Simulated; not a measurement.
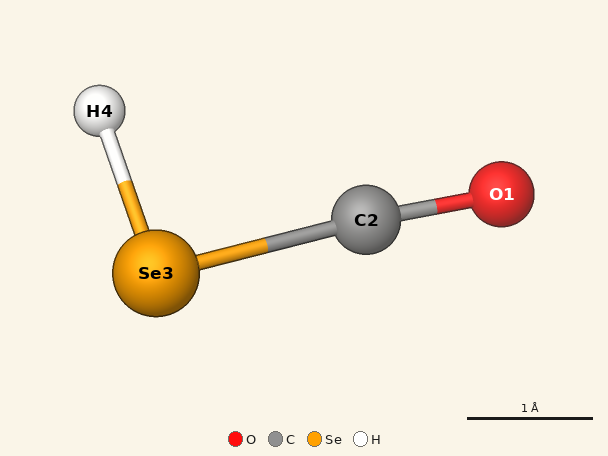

Atoms carry their numbers in the input. State: charge +1, singlet. Computed geometry: PBE-D4/def2-SVP optimisation. No frequency run is at hand to confirm it as a minimum.

**What is the geometry at Se3?**

Se3 has 2 neighbours (C2 at 1.81, H4 at 1.50 Å); the arrangement is bent.

**Describe the coordination of atom 2.**

C2 has 2 neighbours (O1 at 1.14, Se3 at 1.81 Å); the arrangement is linear.

Timing: the run behind this (4 atoms in its input) took 8.5 s of wall time on 2 threads of Arm Neoverse V1. The host was shared with other jobs. The program was a development build.
